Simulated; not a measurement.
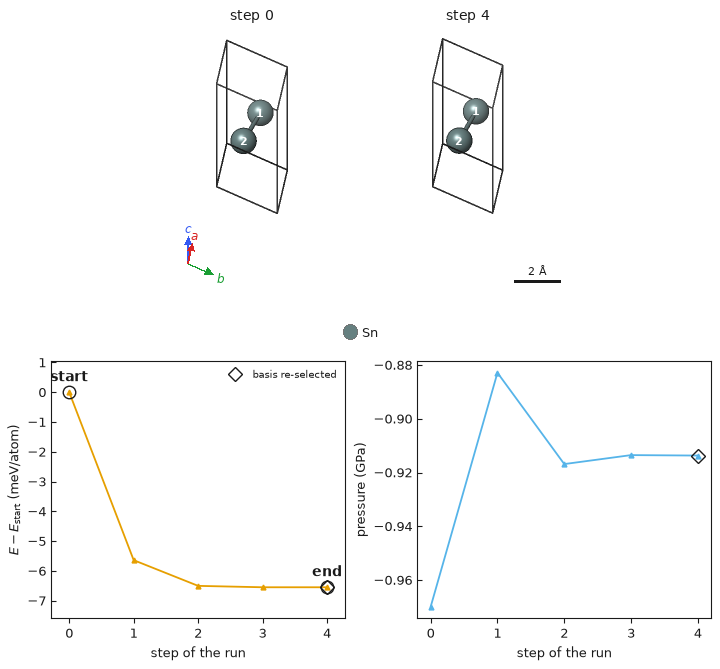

First and last geometry of a relaxation of a crystal of Sn (built on the hcp type), with the history of the run. The picture is a ball-and-stick view of the cell of the calculation, seen from a free direction.

Case: volume 27.214 Å^3/atom.

These are results of DFT HSE06, scalar-relativistic, plane waves, PAW, not measurements.

Input
```yaml
crystal:
  lattice:
    - [3.3712935852, 0.0, 0.0]
    - [-1.6856467926, 2.9196258884, 0.0]
    - [0.0, 0.0, 5.5295980439]
  atoms:
    - { symbol: Sn, position: [0.3333333333, 0.6666666667, 0.75] }
    - { symbol: Sn, position: [0.6666666667, 0.3333333333, 0.25] }
basis:
  ecutwfc: 600
  ecutrho_ratio: 5
kpoints:
  mp_grid: { grid: [8, 8, 4] }
hamiltonian:
  xc: hse06
scf:
  occupations: { method: gaussian, width: 0.05 }
output:
  forces: true
  stress: true
  eigenvalues: true
relax:
  f_tol: 0.01
  max_steps: 40
  cell: { stress_tol: 0.1, fix: [volume] }
```

Read the history and describe the run.

It converged. No atom moves by more than 0.005 Å relative to the cell. The drawn cell changes at constant volume: a = b 3.371 → 3.339 Å (−1.0 %), c 5.530 → 5.637 Å (+1.9 %). Among the contacts that change: Sn1–Sn2 3.381 → 3.415 Å, Sn1–Sn1 3.371 → 3.339 Å. The space group stays P6_3/mmc (No. 194). Over 3 accepted moves (4 points after the start) the energy falls by 6.5 meV per atom. All forces vanish by symmetry, so only the cell relaxes. The pressure goes from −0.97 to −0.91 GPa. The SCF was repeated once at an unchanged geometry on a basis and grid sized afresh for the cell, which shifted the energy by less than 0.05 meV per atom at most.

Cost: the HSE06 fixed-volume relaxation behind this (2 atoms in its input) took 2.9 min of wall time on 4 threads (processor not recorded). The program was a development build.
